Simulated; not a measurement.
## YF$_{3}$: single-point calculation

YF$_{3}$ (P3m1, 4 atoms in the cell), computed with DFT PBE, scalar-relativistic, plane waves, PAW, no spin polarisation.

The structure was made by a generator, so it may or may not be a known phase. Figures and captions count atoms from 1; the log counts them from 0 in places.

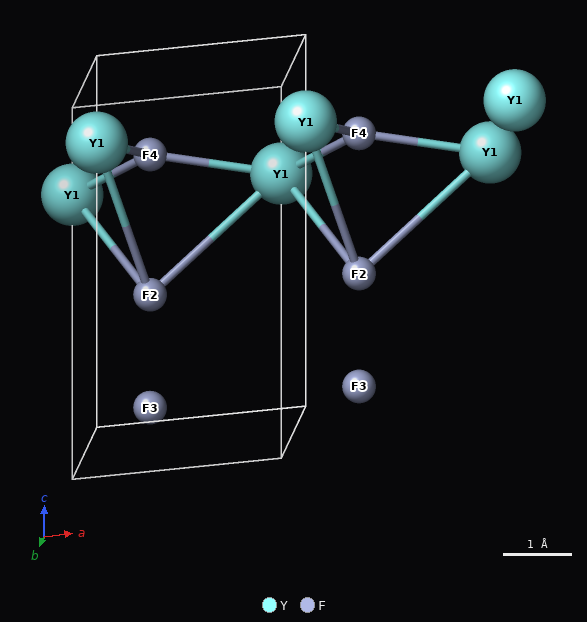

Fig. 1: The structure as given in the input (ball-and-stick view of the cell of the calculation, repeated 2 × 1 × 1, seen at an oblique angle; atoms are numbered from 1 in the order of the input).

Summary

| quantity | value |
| --- | --- |
| outcome | converged |
| space group (tolerance 0.01 Å) | P3m1 (156) |
| electrons treated | 32 |
| free energy | −6271.2431 eV |
| Fermi energy | 7.978 eV |
| gap on the k-point mesh | none (metallic) |
| pressure | 37.96 GPa |
| largest force (length of the vector) | 6.194 eV/Å |
| hardware | 1 thread of Intel Xeon (Sapphire Rapids), 128 GiB of memory available, shared host |
| wall time | 2 s |
| peak memory | 0.37 GiB |

The cell is under a pressure of 38 GPa at this level, so it is not at its equilibrium volume.

Input
```yaml
crystal:
  lattice:
    - [3.39653436, 0.0, 0.0]
    - [-1.69826718, 2.94148504, 0.0]
    - [0.0, 0.0, 5.67521515]
  atoms:
    - { symbol: "Y", position: [0.0, 0.0, 0.7659252] }
    - { symbol: F, position: [0.33333333, 0.66666667, 0.43129884] }
    - { symbol: F, position: [0.33333333, 0.66666667, 0.12728764] }
    - { symbol: F, position: [0.33333333, 0.66666667, 0.8084808] }
basis:
  ecutwfc: 420
kpoints:
  mp_grid: { grid: [6, 6, 4] }
hamiltonian:
  xc: pbe
scf:
  occupations: { method: gaussian, width: 0.1 }
  lower_state_search: "off"
output:
  forces: true
  stress: true
  eigenvalues: true
```

Command:
```bash
dft run input.yaml --threads 1 --pin off --max-ram 2560MiB --backend cpu --events-out ev --progress --plain --runs-dir out
```

What the program printed
```
Engine: dft, x86_64-unknown-linux-gnu
Pseudopotentials: kind: paw
Pseudopotential: Y, paw, valence charge 11, recommended cutoff 420 eV (normal), Y.paw
Pseudopotential: F, paw, valence charge 7, recommended cutoff 420 eV (normal), F.paw
Functional definition: PBE
  parameter kappa = 0.804
  parameter beta = 0.06672455060314922
  exchange = pbe_x(kappa = kappa, mu = beta*pi^2/3)
  correlation = pbe_c(beta = beta)
Crystal: 4 atoms, lattice volume = 56.700 Å³
Basis set: ecut = 420 eV, 1099 PW (Γ), exchange–correlation on 48×48×80 points (8 copies of the dense FFT grid, shifted against one another)
Bands: 20, of which v1, the nominal top of the filled ones, is band 16 counted from 1 (15 counted from 0)
Symmetry: 6 space group operations
Space group: P3m1 (ITA 156), of the structure as read, at distance tolerance 3.8e-5 Å
k-points: 24 of 144 (time reversal used)
Non-local potential: Y, projectors of the file, l = 0: 3, l = 1: 2, l = 2: 2, l = 3: 1
Non-local potential: F, projectors of the file, l = 0: 2, l = 1: 2, l = 2: 1
PAW form: soft (Blöchl's): semilocal exchange-correlation on the pseudo side does not see the compensation charge
PAW one-centre angular grid: Y, 590 points (default); XC on 64 Gauss nodes
PAW one-centre angular grid: F, 110 points (default); XC on 64 Gauss nodes
Initial density: superposition of atomic densities (neutral atoms: chi_scale 0, normalization atom), corrected by the library's trained network
Initial wavefunctions: pseudopotential atomic-orbital guess
Functional: x = pbe(κ = 0.804, μ = 0.2195149727645171), c = pbe(β = 0.06672455060314922)
SCF iter   1: F=—  HF=-6271.372896 eV  |F-HF|=—  |Δ(HF+E_count)|=         —  Δρ=5.46e-2  dr2=1.72e0  ethr=1.77e-3  ⟨swp⟩=6.0  Hψ=2365  notcnv=0
preconditioner: auto → LDOS  [metal: Δε(μ)=0.039 eV  Ē_g=14.228 eV  σ=0.100 eV  W_gap=0.21  n_scr=22 (ndim 8)  ℏωp=26.1 eV  f_vac=0.149  D(μ)=4.45/eV (n_scr^D=42)  β→1.0]
SCF iter   2: F=—  HF=-6271.185037 eV  |F-HF|=—  |Δ(HF+E_count)|=   1.88e-1  Δρ=1.48e-2  dr2=4.16e-2  ethr=1.77e-3  ⟨swp⟩=2.0  Hψ=764  notcnv=0
SCF iter   3: F=—  HF=-6271.244535 eV  |F-HF|=—  |Δ(HF+E_count)|=   5.95e-2  Δρ=5.03e-3  dr2=1.64e-2  ethr=1.30e-4  ⟨swp⟩=2.3  Hψ=911  notcnv=0
SCF iter   4: F=—  HF=-6271.243084 eV  |F-HF|=—  |Δ(HF+E_count)|=   1.45e-3  Δρ=3.17e-3  dr2=5.60e-3  ethr=5.11e-5  ⟨swp⟩=2.5  Hψ=813  notcnv=0
SCF iter   5: F=—  HF=-6271.242748 eV  |F-HF|=—  |Δ(HF+E_count)|=   3.36e-4  Δρ=8.09e-4  dr2=4.30e-4  ethr=1.75e-5  ⟨swp⟩=1.3  Hψ=583  notcnv=0
SCF iter   6: F=—  HF=-6271.242903 eV  |F-HF|=—  |Δ(HF+E_count)|=   1.55e-4  Δρ=3.46e-4  dr2=4.37e-5  ethr=1.34e-6  ⟨swp⟩=2.1  Hψ=682  notcnv=0
SCF iter   7: F=—  HF=-6271.243100 eV  |F-HF|=—  |Δ(HF+E_count)|=   1.96e-4  Δρ=2.00e-4  dr2=2.03e-5  ethr=1.36e-7  ⟨swp⟩=2.0  Hψ=834  notcnv=0
SCF iter   8: F=—  HF=-6271.243113 eV  |F-HF|=—  |Δ(HF+E_count)|=   1.33e-5  Δρ=6.17e-5  dr2=1.47e-6  ethr=6.34e-8  ⟨swp⟩=1.8  Hψ=574  notcnv=0
SCF iter   9: F=—  HF=-6271.243114 eV  |F-HF|=—  |Δ(HF+E_count)|=   8.33e-7  Δρ=2.78e-5  dr2=2.96e-7  ethr=4.61e-9  ⟨swp⟩=2.2  Hψ=646  notcnv=0
SCF iter  10: F=-6271.243114 eV  HF=-6271.243114 eV  |F-HF|=1.53e-8  |Δ(HF+E_count)|=   2.34e-7  Δρ=1.21e-5  dr2=5.36e-8  ethr=3.13e-10  ⟨swp⟩=5.3  Hψ=2057  notcnv=0
SCF 1 converged in 10 iterations: F = -6271.243114 eV  dr2 = 5.36e-8
  greatest PAW one-centre occupation: 0.993 electrons in one spin orbital (limit 2), on the Y atom at site 0 (counted from 0), in its partial waves of l = 0
```

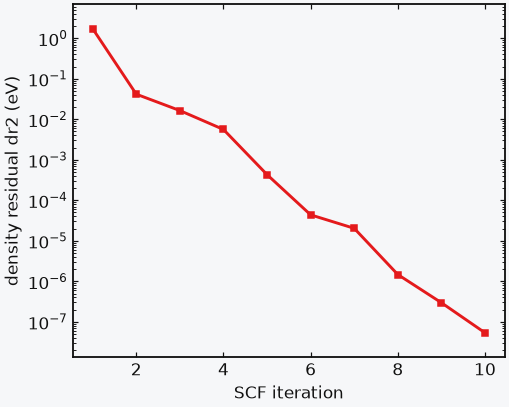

Fig. 2: Convergence of the self-consistent field: density residual dr2 against the SCF iteration. The residual falls at every step.

```
SCF converged after 10 iterations
Free energy (F): -6271.243114 eV
Harris-Foulkes:  -6271.243114 eV  (|F-HF|=1.53e-8)
Internal energy: -6271.220638 eV  (E = F + TS)
E sigma→0 (E₀):  -6271.231876 eV
Entropy (-TS):   -0.022476 eV (-5.619 meV/atom)
Fermi energy:    7.977986 eV
--- Per-component energies (eV) ---
  E_band       = -231.619544
  E_kinetic    = 938.676733
  E_local      = -2711.582322  (includes V_loc(G=0)·N_el)
  E_nonlocal   = 272.396009
  E_hartree    = 1015.713526
  E_xc         = -415.981483
  E_vxc        = -510.374221  (∫ρ·V_xc dr)
  E_paw        = -3427.667734  (= ΣΔE_a)
  E_vpaw       = -252.174513  (= ΣTr[D̂ρ^β])
  E_aug_tail   = 0.006201  (compensation charges beyond the density's cutoff)
  E_ewald      = -1942.781568
  E_smearing   = -0.022476  (= −TS)
  E_closure    = 0.000000  (closes the sum)
  Σ components = -6271.243114   (vs F -6271.243114, Δ=0.00e0)
--- Forces (eV/Å), atoms counted from 1 ---
  atom   1  Y     -0.00000000    -0.00000000    -1.80378131
  atom   2  F      0.00000000    -0.00000000     6.19363793
  atom   3  F     -0.00000000     0.00000000    -1.58593068
  atom   4  F     -0.00000000     0.00000000    -2.80469076
  max |Σ_I F_I| component: 7.65e-4 eV/Å
--- Stress (GPa, compression-positive) ---
       31.697495       0.000000       0.000000
        0.000000      31.697495       0.000000
        0.000000       0.000000      50.492147
  P = ⅓ Tr σ = 37.9624 GPa (379.624 kbar)
--- Band table (eV; the first three rows and the last of 24) ---
  k-point 0: bands = ["-36.3009", "-20.6126", "-16.2543", "-16.2218", "-16.2218", "-15.6258", "-13.6834", "-2.8784", "-2.8784", "-1.3731", "1.7202", "3.6125", "3.6125", "4.8873", "4.8873", "8.0458", "8.2278", "9.9331", "11.2196", "11.2196"]
  k-point 1: bands = ["-36.3009", "-20.6075", "-16.4023", "-16.2217", "-16.2217", "-15.4745", "-13.6614", "-2.8767", "-2.8767", "-1.8195", "2.5161", "3.5411", "3.5411", "4.9787", "4.9787", "7.2465", "8.5921", "10.2359", "11.1891", "11.1891"]
  k-point 2: bands = ["-36.3008", "-20.6023", "-16.5121", "-16.2217", "-16.2217", "-15.3623", "-13.6378", "-2.8747", "-2.8747", "-2.1630", "3.3522", "3.4780", "3.4780", "5.0630", "5.0630", "6.5506", "8.7075", "10.7634", "11.1584", "11.1584"]
  k-point 23: bands = ["-36.0700", "-22.4039", "-16.9921", "-15.9397", "-15.8684", "-14.0936", "-13.4614", "-2.5155", "-2.4728", "-0.7995", "2.6287", "2.9210", "3.4373", "4.3416", "4.4680", "7.0955", "7.3436", "9.5614", "11.5349", "11.6483"]
```

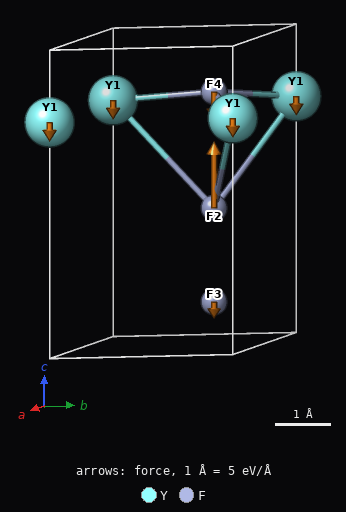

Fig. 3: Forces on the atoms as orange arrows (ball-and-stick view of the cell of the calculation, seen slightly off an axis; atoms are numbered from 1 in the order of the input). The largest act on F2 (6.19 eV/Å); F4 (2.80 eV/Å). The geometry is not a stationary point of this energy.

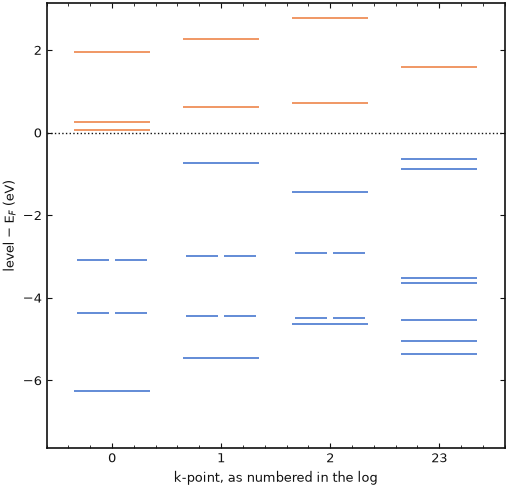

Fig. 4: Kohn–Sham levels near the Fermi level (dotted) at the few k-points that the log prints; levels within 0.02 eV of each other stand side by side. The system is metallic on the full mesh.
